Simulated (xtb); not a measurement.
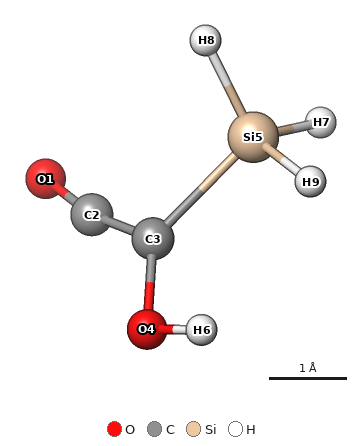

Fig. 1: The structure as given in the input (ball-and-stick view, seen at a tilt; atoms are numbered from 1 in the order of the input). Bond lengths as drawn: C–C 1.30 Å, C–O 1.17 to 1.39 Å, C–Si 1.90 Å, H–O 0.96 Å and H–Si 1.46 to 1.47 Å.

C2H4O2Si: frequency calculation (part 1 of 2)

The run: frequency calculation of C2H4O2Si. Method and program: GFN2-xTB (xtb 6.7.1).

The geometry was optimised with GFN2-xTB.

Input file (mol.coord)
```
$coord
      1.937214942138     -3.326277027305     -3.517876359081  o
      1.730214342446     -1.483227137958     -2.313005879281  c
      1.141885908066      0.339319222938     -0.788166972059  c
      2.444606406600      2.617081709994     -0.629127621410  o
     -1.710013170174     -0.383501019732      1.261278804620  si
      1.624994391827      3.665029332405      0.609020935444  h
     -3.968462656237     -0.756646340300     -0.284460473540  h
     -1.248938893026     -2.585882331677      2.861782345872  h
     -1.951463477117      1.914122488895      2.800574116695  h
$end
```

File .CHRG
```
0
```

File .UHF
```
0
```

File detailed.inp
```
$hess
   step=0.05
$end
```

Run on 1 thread of Intel Xeon @ 2.70GHz, 189 GiB of memory available, shared host.

Launched with:
```bash
xtb mol.coord --gfn 2 --hess --input detailed.inp > mol.out 2> xtb.err
```

What the program printed
```
* xtb version 6.7.1
   ID    Z sym.   atoms
    1    8 o      1, 4
    2    6 c      2, 3
    3   14 si     5
    4    1 h      6-9

           -------------------------------------------------
          |                Calculation Setup                |
           -------------------------------------------------

          program call               : xtb mol.coord --gfn 2 --hess --input detailed.inp
          coordinate file            : mol.coord
          omp threads                :                     1

           -------------------------------------------------
          |                 G F N 2 - x T B                 |
           -------------------------------------------------

      * Hamiltonian:
        H0-scaling (s, p, d)           1.850000    2.230000    2.230000
        zeta-weighting                 0.500000
      * Dispersion:
        s8                             2.700000
        a1                             0.520000
        a2                             5.000000
        s9                             5.000000
      * Repulsion:
        kExp                           1.500000    1.000000
        rExp                           1.000000
      * Coulomb:
        alpha                          2.000000
        third order                    shell-resolved
        anisotropic                    true
        a3                             3.000000
        a5                             4.000000
        cn-shift                       1.200000
        cn-exp                         4.000000
        max-rad                        5.000000

          ...................................................
          :                      SETUP                      :
          :.................................................:
          :  # basis functions                  30          :
          :  # atomic orbitals                  29          :
          :  # shells                           15          :
          :  # electrons                        28          :
          :  max. iterations                   250          :
          :  Hamiltonian                  GFN2-xTB          :
          :  restarted?                      false          :
          :  GBSA solvation                  false          :
          :  PC potential                    false          :
          :  electronic temp.          300.0000000     K    :
          :  accuracy                    1.0000000          :
          :  -> integral cutoff          0.2500000E+02      :
          :  -> integral neglect         0.1000000E-07      :
          :  -> SCF convergence          0.1000000E-05 Eh   :
          :  -> wf. convergence          0.1000000E-03 e    :
          :  Broyden damping             0.4000000          :
          :  net charge                          0          :
          :  unpaired electrons                  0          :
          ...................................................

 iter      E             dE          RMSdq      gap      omega  full diag
   1    -16.2129679 -0.162130E+02  0.723E+00    3.43       0.0  T
   2    -16.2831775 -0.702096E-01  0.327E+00    2.27       1.0  T
   3    -16.2822627  0.914826E-03  0.266E+00    3.01       1.0  T
   4    -16.3018411 -0.195784E-01  0.113E+00    2.58       1.0  T
   5    -16.3024980 -0.656907E-03  0.620E-01    2.64       1.0  T
   6    -16.3025584 -0.604343E-04  0.166E-01    2.62       1.0  T
   7    -16.3026256 -0.671428E-04  0.560E-02    2.61       1.0  T
   8    -16.3026250  0.544066E-06  0.347E-02    2.61       1.0  T
   9    -16.3026264 -0.135794E-05  0.137E-02    2.61       2.4  T
  10    -16.3026268 -0.428114E-06  0.374E-03    2.61       8.9  T
  11    -16.3026268 -0.683851E-08  0.102E-03    2.61      32.5  T
  12    -16.3026268 -0.409204E-08  0.403E-04    2.61      82.8  T
  13    -16.3026268 -0.642579E-09  0.152E-04    2.61     219.7  T

   *** convergence criteria satisfied after 13 iterations ***

         #    Occupation            Energy/Eh            Energy/eV
      -------------------------------------------------------------
         1        2.0000           -0.7538005             -20.5120
       ...           ...                  ...                  ...
         8        2.0000           -0.5439288             -14.8011
         9        2.0000           -0.5338895             -14.5279
        10        2.0000           -0.4994772             -13.5915
        11        2.0000           -0.4551496             -12.3852
        12        2.0000           -0.4537634             -12.3475
        13        2.0000           -0.4323350             -11.7644
        14        2.0000           -0.3608674              -9.8197 (HOMO)
        15                         -0.2648408              -7.2067 (LUMO)
        16                         -0.2193406              -5.9686
        17                         -0.2123131              -5.7773
        18                         -0.1839366              -5.0052
        19                         -0.1521248              -4.1395
       ...                                ...                  ...
        29                          1.1453298              31.1660
      -------------------------------------------------------------
                  HL-Gap            0.0960267 Eh            2.6130 eV
             Fermi-level           -0.3128541 Eh           -8.5132 eV

 SCC (total)                   0 d,  0 h,  0 min,  0.008 sec
 SCC setup                      ...        0 min,  0.000 sec (  1.148%)
 Dispersion                     ...        0 min,  0.000 sec (  0.615%)
 classical contributions        ...        0 min,  0.000 sec (  0.229%)
 integral evaluation            ...        0 min,  0.001 sec ( 13.639%)
 iterations                     ...        0 min,  0.003 sec ( 43.073%)
 molecular gradient             ...        0 min,  0.003 sec ( 39.101%)
 printout                       ...        0 min,  0.000 sec (  2.037%)

         :::::::::::::::::::::::::::::::::::::::::::::::::::::
         ::                     SUMMARY                     ::
         :::::::::::::::::::::::::::::::::::::::::::::::::::::
         :: total energy             -16.126731996898 Eh    ::
         :: gradient norm              0.000085498516 Eh/a0 ::
         :: HOMO-LUMO gap              2.613018358466 eV    ::
         ::.................................................::
         :: SCC energy               -16.302622256891 Eh    ::
         :: -> isotropic ES            0.047749284735 Eh    ::
         :: -> anisotropic ES          0.004486796468 Eh    ::
         :: -> anisotropic XC          0.001646325658 Eh    ::
         :: -> dispersion             -0.005190290664 Eh    ::
         :: repulsion energy           0.175890259993 Eh    ::
         :: add. restraining           0.000000000000 Eh    ::
         :: total charge               0.000000000000 e     ::
         :::::::::::::::::::::::::::::::::::::::::::::::::::::

           -------------------------------------------------
          |                Numerical Hessian                |
           -------------------------------------------------
step length          :   0.05000
SCC accuracy         :   0.30000
Hessian scale factor :   1.00000
frozen atoms in %    :   0.00000    0
RMS gradient         :   0.00008
estimated CPU  time      0.01 min

writing file <hessian>.

 projected vibrational frequencies (cm⁻¹)
eigval :       -0.00    -0.00     0.00     0.00     0.00     0.00
eigval :     -123.40   -50.41   127.36   253.23   291.50   361.06
eigval :      527.62   528.76   563.10   650.95   751.45   781.23
eigval :      801.71  1072.89  1212.08  1395.54  2224.34  2239.79
eigval :     2283.99  2296.06  3560.56
           -------------------------------------------------
          |                Property Printout                |
           -------------------------------------------------

    * Orbital Energies and Occupations

         #    Occupation            Energy/Eh            Energy/eV
      -------------------------------------------------------------
         1        2.0000           -0.7538012             -20.5120
         2        2.0000           -0.7371884             -20.0599
         3        2.0000           -0.7010139             -19.0756
         4        2.0000           -0.6502666             -17.6947
         5        2.0000           -0.5980979             -16.2751
         6        2.0000           -0.5652579             -15.3815
         7        2.0000           -0.5642383             -15.3537
         8        2.0000           -0.5439284             -14.8010
         9        2.0000           -0.5338897             -14.5279
        10        2.0000           -0.4994769             -13.5915
        11        2.0000           -0.4551501             -12.3853
        12        2.0000           -0.4537637             -12.3475
        13        2.0000           -0.4323352             -11.7644
        14        2.0000           -0.3608674              -9.8197 (HOMO)
        15                         -0.2648415              -7.2067 (LUMO)
        16                         -0.2193413              -5.9686
        17                         -0.2123141              -5.7774
        18                         -0.1839374              -5.0052
        19                         -0.1521254              -4.1395
        20                         -0.1017955              -2.7700
        21                         -0.0683763              -1.8606
        22                          0.0916668               2.4944
        23                          0.1815782               4.9410
        24                          0.3380987               9.2001
        25                          0.3634267               9.8893
       ...                                ...                  ...
        29                          1.1453294              31.1660
      -------------------------------------------------------------
                  HL-Gap            0.0960259 Eh            2.6130 eV
             Fermi-level           -0.3128544 Eh           -8.5132 eV
```
